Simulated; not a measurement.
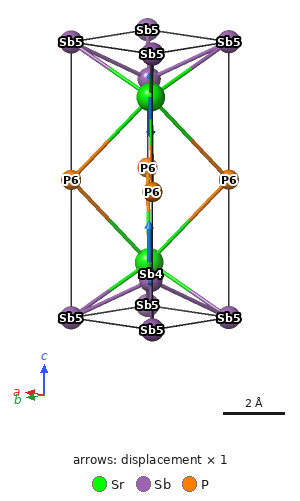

This is a relaxation of crystalline Sr2Sb3P (built on the Ca2H3Br-164 type type). The starting structure is drawn; blue arrows show the displacements (the part carried along by the change of the cell is left out), at their true length.

A ball-and-stick model of the cell of the calculation, seen from a free direction.

Method: DFT, PBEsol, plane waves, PAW. Settings: plane-wave cutoff 420 eV; k-point mesh 6 × 6 × 2; occupations fermi dirac; smearing width 0.03 eV; no spin polarisation; cell and atoms relaxed; force threshold 0.01 eV/Å; at most 120 steps.

Atoms of which element are displaced furthest, and by how much?

Strontium: up to 1.40 Å, against 0.21 Å for antimony.

What did the optimiser do to the structure, and how much energy did it gain?

The largest moves relative to the cell, 1.40 Å, are those of Sr atoms. By element the largest moves are Sr 1.40 Å, Sb 0.21 Å. P stays in place. Cell: a = b 5.205 → 4.865 Å (−6.5 %), c 9.139 → 8.794 Å (−3.8 %). Volume −15.9 %. Among the contacts that change: Sb–Sr 3.064 → 4.146 Å, P–Sr 4.157 → 3.121 Å, Sb–Sr 3.451 → 4.137 Å, Sb–Sr 3.023 → 3.407 Å. Bond angles that change, for instance: Sr–Sb–Sr 118.8° → 91.1°, Sb–Sr–Sb 118.8° → 91.1°, Sr–Sb–Sb 66.0° → 79.9°. The space group stays P-3m1 (No. 164). The energy falls by 4.441 eV per cell of the calculation in 12 accepted moves (15 points after the start). Largest force component: 2.1 eV/Å at the start, 0.00078 eV/Å at the end. The pressure goes from 2.55 to −0.01 GPa. The line search rejected the trial steps at points 11, 13 of the run, counted from 0. At 1 point the geometry stayed and the basis and grid were re-selected for the new cell (energy shift of 3.6 meV per cell of the calculation at most each time). The run took 38 s on 2 threads of AMD EPYC 7R13 Processor (Zen 3), with other jobs on the host, peak memory 0.77 GiB.
